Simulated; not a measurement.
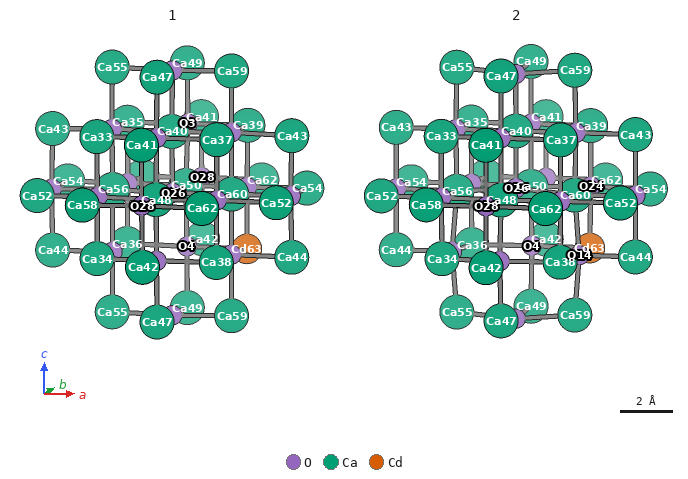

Two geometries of a defect cell of composition O32Ca30Cd, drawn at one scale. One is the start of a relaxation, the other its converged end. A ball-and-stick model of the atoms within 5.8 Å of the atom that moves most (axes of the cell of the calculation (origin shifted)), seen slightly off an axis.

All numbers below come from an electronic-structure code, DFT, PBEsol, PAW, plane waves. (plane-wave cutoff 420 eV; k-point mesh 1 × 1 × 1; mesh shifted by (0.25, 0.25, 0.25); collinear spin; atoms relaxed in a fixed cell; force threshold 0.03 eV/Å; at most 80 steps)

Which of the two is the end point?

Answer. Structure 2 is the relaxed one. After 3 geometry steps the energy has fallen by 1.123 eV per cell of the calculation. Largest force component: 1.4 eV/Å at the start, 0.017 eV/Å at the end. An O atom moves most: 0.19 Å roughly along +c. Largest moves by element: O 0.19 Å, Ca 0.10 Å, Cd 0.06 Å. The cell stays as it was. Among the contacts that change: Ca–O 2.395 → 2.227 Å, Ca–O 2.374 → 2.225 Å, Ca–Ca 3.412 → 3.299 Å, Ca–Ca 3.312 → 3.419 Å. Among the angles between lasting bonds that change: O–Ca–O 88.3° → 99.3°, O–Ca–O 89.5° → 99.3°, O–Ca–O 89.8° → 99.3°. The run took 4.1 s on 1 × NVIDIA GB200 with 8 threads of Arm Neoverse-V2, peak memory 1.9 GiB.
